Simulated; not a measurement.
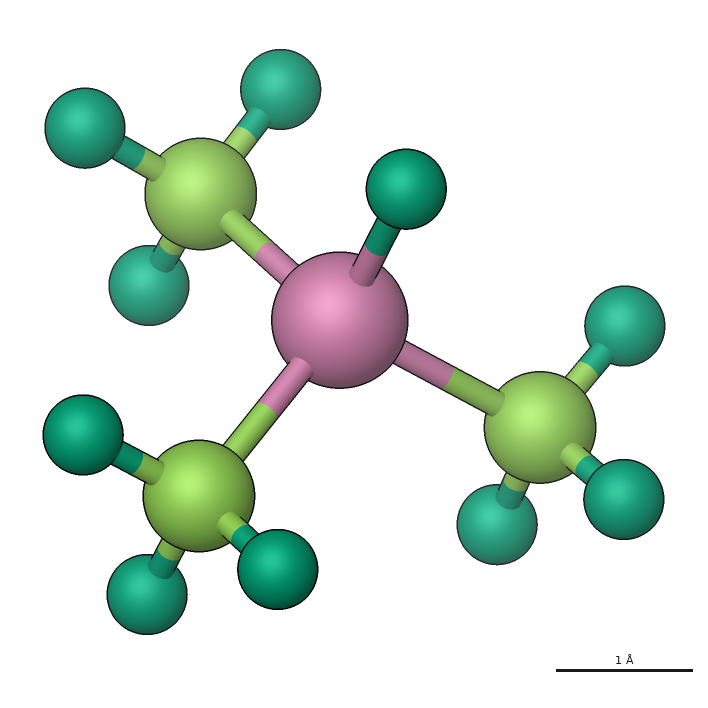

The picture shows a molecular structure as a ball-and-stick model. Colours: silicon pink, hydrogen teal, carbon green.

Description:

Formula C3H10Si. This geometry has C3v symmetry. Coordination: 1 Si tetrahedral; 3 C tetrahedral.

The parts below concern this one geometry. Atoms keep their numbers from picture to picture. Computed geometry: PBE0-D4/def2-TZVP optimisation.

**Shape**

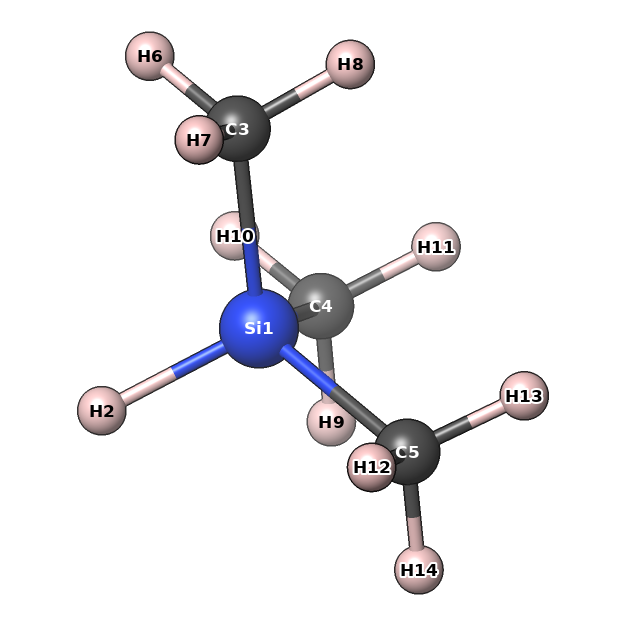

C4 lies behind Si1. The molecule seen a little off the Si1–C4 bond, Si1 in front. Distant atoms are faded towards the background colour.

What is the torsion angle C3–Si1–C4–H9? The sign is positive where the front bond must turn clockwise to cover the back bond.

Answer. −179°, antiperiplanar (anti). The bonds about Si1–C4 are staggered.

**Electronic properties**

Properties computed with RKS PBE0-D4/def2-TZVP.

Computed properties:

- dipole moment: 0.60 D
- dispersion correction: −21.1 kJ/mol

**Charges**

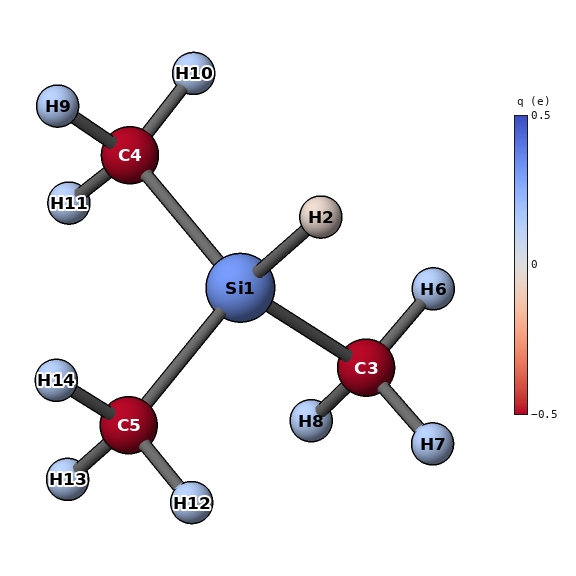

Atoms are coloured by their Mulliken charges. Method: RKS PBE0-D4/def2-TZVP.

Which atom carries the highest charge (most positive or least negative)?

Answer. Si1 (0.32 e).

And the lowest?

Answer. C3, C4, C5 (−0.49 e).

Give the Mulliken charges atom by atom.

| atom | value (e) |
| --- | --- |
| Si1 | 0.32 |
| H2 | −0.05 |
| C3 | −0.49 |
| C4 | −0.49 |
| C5 | −0.49 |
| H6 | 0.14 |
| H7 | 0.14 |
| H8 | 0.13 |
| H9 | 0.14 |
| H10 | 0.14 |
| H11 | 0.13 |
| H12 | 0.14 |
| H13 | 0.13 |
| H14 | 0.14 |

**Thermal motion**

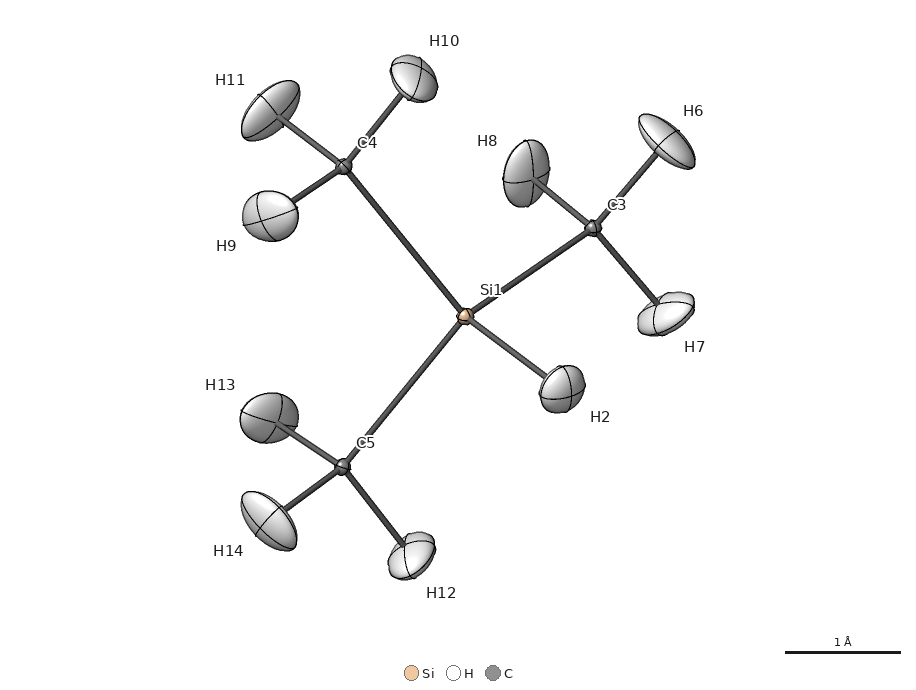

Displacement ellipsoids at the 50 % level, from the internal vibrations of the free molecule (harmonic, no overall translation or rotation; no half-axis is drawn under 0.075 Å). Vibrations computed with RKS PBE0-D4/def2-TZVP. Temperature: 0 K (zero-point motion alone).

Which atom moves most?

Answer. H8, H11, H13, with U_eq = 0.0250 Å².

Does H11 move more along its bond or across it?

Answer. Across it: the root-mean-square amplitude is 0.076 Å along the bond and up to 0.216 Å across, since bending and torsion are softer than stretching.

Give the displacement parameters, one line for each set of equivalent atoms.

```tsv
atom	U_eq (Å²)	rms amplitudes (Å)
Si1	0.00083	0.026, 0.026, 0.033
H2	0.0171	0.092, 0.146, 0.146
C3, C4, C5	0.0017	0.030, 0.045, 0.047
H6, H7, H9, H10…	0.0241	0.083, 0.147, 0.209
H8, H11, H13	0.0250	0.076, 0.150, 0.216
```

Mulliken values depend strongly on the basis set and can even reverse the polarity of a bond.

Wall time of the runs with 14 atoms in the input: PBE0-D4/def2-TZVP relaxation, 9 s; PBE0-D4/def2-TZVP vibrational analysis, 91 s. They ran on 8 threads of Arm Neoverse V1. Launch command: `dft run in.yaml --threads 8 --pin off --events-out ev --progress --plain --max-ram 19148MiB`. Each time covers all that its run computed. The hosts were shared with other jobs. The program was a development build.
